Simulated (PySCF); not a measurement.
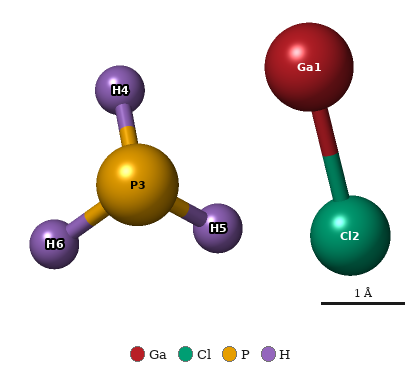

Fig. 1: The starting structure (ball-and-stick view, seen at a tilt; atoms are numbered from 1 in the order of the input). Sticks mark near contacts.

# Run report: GaPH₃Cl, geometry relaxation

The run: geometry relaxation of GaPH₃Cl, SMILES [Cl][Ga].P. Method and program: PBE0-D3(BJ)/def2-TZVPD geometry optimisation, gas phase (PySCF 2.14.0).

**Input file**
```
{"job": {"xc": "PBE0", "basis": "def2-TZVPD", "d3": "d3bj", "grid": 3, "kind": "geom", "shake": 0.01}, "charge": 0, "multiplicity": 1, "parts": [{"atoms": "0-1", "charge": 0, "multiplicity": 1}, {"atoms": "2-5", "charge": 0, "multiplicity": 1}]}
Ga     0.573575     0.582632    -0.191005
Cl    -1.104997    -0.761147     0.181372
P     -1.750194     2.903455    -2.303608
H     -0.359582     2.523286    -2.460258
H     -1.967315     1.882806    -1.377636
H     -2.142416     2.108478    -3.354007
```

The first line tells a small driver script what to run in PySCF; the rest is the geometry in Å.

Machine: 1 CPU thread, shared host.

Command:
```bash
OMP_NUM_THREADS=1 python <driver script> task.json out
```

**The program's output**
```
step   0  E = -2727.74848175  max force = 0.018865
step   1  E = -2727.75037954  max force = 0.004688
step   2  E = -2727.75050253  max force = 0.001281
step   3  E = -2727.75053250  max force = 0.000605
step   4  E = -2727.75056344  max force = 0.001125
step   5  E = -2727.75061881  max force = 0.002450
step   6  E = -2727.75077054  max force = 0.004749
step   7  E = -2727.75095186  max force = 0.006596
step   8  E = -2727.75115578  max force = 0.004320
step   9  E = -2727.75147015  max force = 0.001247
step  10  E = -2727.75151658  max force = 0.001962
step  11  E = -2727.75157124  max force = 0.001966
step  12  E = -2727.75160740  max force = 0.000741
step  13  E = -2727.75161675  max force = 0.000124
optimisation converged
```

**Trajectory as extended XYZ (Å, eV, eV/Å), 14 frames, from step=0 to step=13**
```
6
Properties=species:S:1:pos:R:3:forces:R:3 step=0 energy=-74225.81690
Ga    0.5736    0.5826   -0.1910    0.3937   0.2868  -0.0829
Cl   -1.1050   -0.7611    0.1814   -0.3818  -0.2987   0.0808
P    -1.7502    2.9035   -2.3036    0.9701   0.7450   0.3655
H    -0.3596    2.5233   -2.4603   -0.4814   0.2290   0.0377
H    -1.9673    1.8828   -1.3776   -0.1708  -0.3764   0.4372
H    -2.1424    2.1085   -3.3540   -0.3297  -0.5858  -0.8383
6
Properties=species:S:1:pos:R:3:forces:R:3 step=1 energy=-74225.86854
Ga    0.6145    0.4547   -0.3106   -0.1471  -0.1152   0.0196
Cl   -1.1399   -0.8828    0.0789    0.1408   0.1206  -0.0369
P    -1.7507    3.0257   -2.2017   -0.2411  -0.1158   0.0395
H    -0.3812    2.7105   -2.3401    0.2135  -0.0267  -0.0200
H    -1.9677    2.0042   -1.2291    0.0045   0.0926  -0.0687
H    -2.1315    2.1769   -3.2794    0.0295   0.0446   0.0666
6
Properties=species:S:1:pos:R:3:forces:R:3 step=2 energy=-74225.87189
Ga    0.6110    0.4503   -0.3155   -0.0659  -0.0544   0.0022
Cl   -1.1389   -0.8761    0.0766    0.0605   0.0589  -0.0191
P    -1.7555    3.0210   -2.1990    0.0204  -0.0259  -0.0055
H    -0.3718    2.7151   -2.3358   -0.0307   0.0133   0.0131
H    -1.9710    2.0057   -1.2274    0.0032   0.0122   0.0001
H    -2.1276    2.1711   -3.2740    0.0124  -0.0041   0.0092
6
Properties=species:S:1:pos:R:3:forces:R:3 step=3 energy=-74225.87271
Ga    0.6091    0.4457   -0.3224   -0.0071  -0.0106  -0.0106
Cl   -1.1401   -0.8690    0.0740    0.0023   0.0139  -0.0057
P    -1.7572    3.0179   -2.1972    0.0311   0.0141  -0.0076
H    -0.3714    2.7192   -2.3271   -0.0293   0.0131   0.0132
H    -1.9712    2.0072   -1.2227   -0.0024  -0.0099   0.0171
H    -2.1201    2.1635   -3.2701    0.0054  -0.0207  -0.0064
6
Properties=species:S:1:pos:R:3:forces:R:3 step=4 energy=-74225.87355
Ga    0.6081    0.4379   -0.3374    0.0531   0.0337  -0.0246
Cl   -1.1451   -0.8567    0.0695   -0.0579  -0.0320   0.0093
P    -1.7598    3.0136   -2.1943    0.0126   0.0275  -0.0034
H    -0.3709    2.7283   -2.3088   -0.0092   0.0087   0.0101
H    -1.9724    2.0102   -1.2123   -0.0039  -0.0122   0.0176
H    -2.1048    2.1467   -3.2628    0.0052  -0.0257  -0.0090
6
Properties=species:S:1:pos:R:3:forces:R:3 step=5 energy=-74225.87505
Ga    0.6086    0.4220   -0.3719    0.1208   0.0809  -0.0423
Cl   -1.1590   -0.8319    0.0607   -0.1260  -0.0812   0.0293
P    -1.7658    3.0049   -2.1883   -0.0165   0.0315   0.0005
H    -0.3700    2.7496   -2.2683    0.0197   0.0040   0.0065
H    -1.9759    2.0175   -1.1896   -0.0052  -0.0084   0.0135
H    -2.0693    2.1090   -3.2455    0.0072  -0.0268  -0.0074
6
Properties=species:S:1:pos:R:3:forces:R:3 step=6 energy=-74225.87918
Ga    0.6099    0.3742   -0.4796    0.2393   0.1498  -0.0840
Cl   -1.2027   -0.7586    0.0361   -0.2442  -0.1556   0.0758
P    -1.7818    2.9754   -2.1720   -0.0709   0.0277   0.0020
H    -0.3718    2.8183   -2.1478    0.0720   0.0009   0.0057
H    -1.9898    2.0408   -1.1233   -0.0071   0.0028   0.0024
H    -1.9527    1.9956   -3.1839    0.0109  -0.0257  -0.0018
6
Properties=species:S:1:pos:R:3:forces:R:3 step=7 energy=-74225.88412
Ga    0.6025    0.2871   -0.6755    0.3298   0.1771  -0.1405
Cl   -1.2724   -0.6290   -0.0058   -0.3392  -0.2082   0.1480
P    -1.7991    2.9093   -2.1469   -0.1126   0.0128  -0.0093
H    -0.3968    2.9476   -1.9484    0.1165   0.0139   0.0173
H    -2.0226    2.0798   -1.0164   -0.0053   0.0230  -0.0196
H    -1.7236    1.8082   -3.0396    0.0108  -0.0185   0.0041
6
Properties=species:S:1:pos:R:3:forces:R:3 step=8 energy=-74225.88967
Ga    0.5982    0.2814   -0.7060    0.2116   0.1202  -0.1020
Cl   -1.2806   -0.6282   -0.0022   -0.2221  -0.1479   0.1101
P    -1.7986    2.9050   -2.1481   -0.0869  -0.0039  -0.0113
H    -0.3998    2.9693   -1.9252    0.0940   0.0159   0.0118
H    -2.0284    2.0929   -1.0065   -0.0076   0.0226  -0.0157
H    -1.6903    1.7875   -3.0178    0.0110  -0.0067   0.0070
6
Properties=species:S:1:pos:R:3:forces:R:3 step=9 energy=-74225.89822
Ga    0.5684    0.2558   -0.8290   -0.0641  -0.0106   0.0104
Cl   -1.3043   -0.6205    0.0135    0.0542  -0.0112  -0.0003
P    -1.7915    2.8805   -2.1523    0.0208  -0.0087  -0.0004
H    -0.4148    3.0583   -1.8401   -0.0148   0.0069  -0.0051
H    -2.0536    2.1417   -0.9693   -0.0012   0.0167  -0.0066
H    -1.5499    1.7100   -2.9210    0.0050   0.0069   0.0020
6
Properties=species:S:1:pos:R:3:forces:R:3 step=10 energy=-74225.89948
Ga    0.5556    0.2707   -0.8246   -0.1009  -0.0377   0.0319
Cl   -1.2929   -0.6542    0.0320    0.0917   0.0265  -0.0279
P    -1.7881    2.8928   -2.1611    0.0320  -0.0061  -0.0009
H    -0.4082    3.0592   -1.8541   -0.0285   0.0049  -0.0085
H    -2.0517    2.1532   -0.9791   -0.0014   0.0076   0.0035
H    -1.5593    1.7228   -2.9343    0.0071   0.0048   0.0019
6
Properties=species:S:1:pos:R:3:forces:R:3 step=11 energy=-74225.90097
Ga    0.5157    0.2579   -0.9006   -0.1011  -0.0518   0.0526
Cl   -1.2920   -0.6622    0.0497    0.0991   0.0397  -0.0460
P    -1.7774    2.8783   -2.1672    0.0249   0.0170   0.0004
H    -0.4211    3.1200   -1.8111   -0.0290  -0.0004  -0.0111
H    -2.0637    2.1874   -0.9617    0.0015  -0.0037   0.0086
H    -1.4671    1.6842   -2.8720    0.0046  -0.0007  -0.0046
6
Properties=species:S:1:pos:R:3:forces:R:3 step=12 energy=-74225.90196
Ga    0.5037    0.2645   -0.8910   -0.0379  -0.0266   0.0229
Cl   -1.2801   -0.6833    0.0602    0.0381   0.0181  -0.0189
P    -1.7764    2.8881   -2.1730    0.0041   0.0092  -0.0026
H    -0.4177    3.1213   -1.8248   -0.0103   0.0042  -0.0048
H    -2.0591    2.1930   -0.9687    0.0029  -0.0040   0.0053
H    -1.4759    1.6964   -2.8860    0.0031  -0.0008  -0.0018
6
Properties=species:S:1:pos:R:3:forces:R:3 step=13 energy=-74225.90221
Ga    0.4975    0.2606   -0.8918    0.0064  -0.0043   0.0005
Cl   -1.2765   -0.6890    0.0641   -0.0053  -0.0030   0.0029
P    -1.7770    2.8910   -2.1755   -0.0043   0.0015  -0.0005
H    -0.4201    3.1311   -1.8275   -0.0012   0.0061  -0.0025
H    -2.0566    2.1968   -0.9695    0.0031  -0.0017   0.0007
H    -1.4703    1.6991   -2.8859    0.0013   0.0013  -0.0012
```

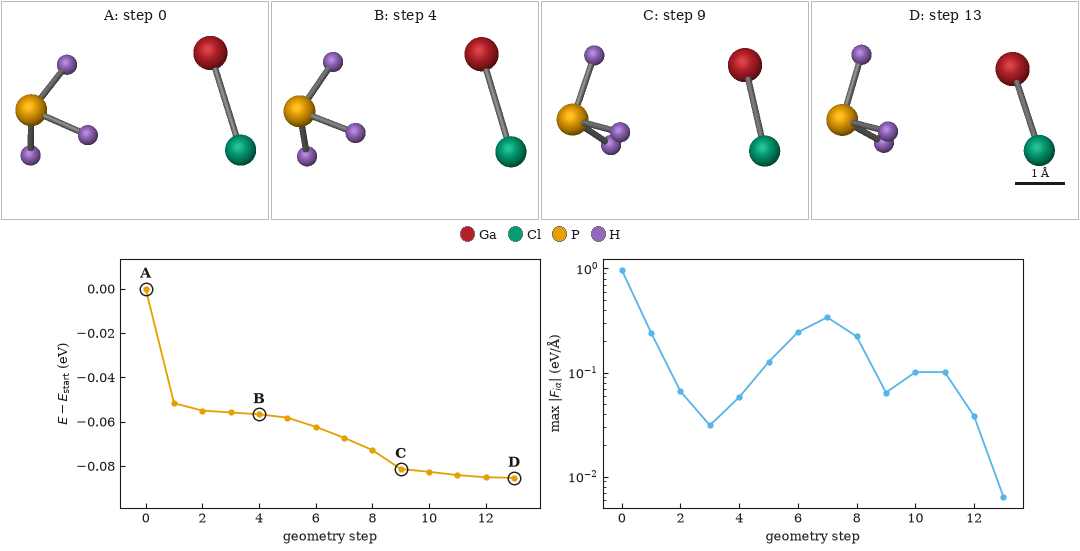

Fig. 2: Frames of the relaxation (ball-and-stick view, seen at a tilt) above the curves, on which the letters mark them (steps are counted from 0).

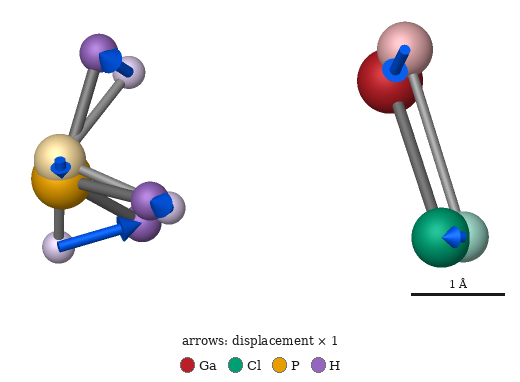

Fig. 3: Start (faint) and end (solid) with the displacements as blue arrows, at true length (ball-and-stick view, seen at a tilt). The two geometries are laid on each other by the best rigid fit. Over 13 geometry steps the energy falls by 0.085 eV. Largest force component: 0.97 eV/Å at the start, 0.0064 eV/Å at the end. The largest move after the best rigid fit is that of H6, 0.95 Å. By element the largest moves are H 0.95 Å, Ga 0.74 Å, Cl 0.28 Å, P 0.26 Å. Among the contacts that change: P3–H6 1.374 → 1.421 Å, Ga1–Cl2 2.182 → 2.228 Å, P3–H4 1.450 → 1.421 Å, P3–H5 1.395 → 1.419 Å. (Atoms are counted from 1 in the order of the input.)

**Key numbers**

- outcome: converged
- total energy: −2727.751617 hartree
- dipole moment: 2.40 D
- point group: C1
- wall time: 2.6 min
- peak memory: 0.66 GiB

Hardware used: one thread of Arm Neoverse V1. The machine was shared with other jobs.
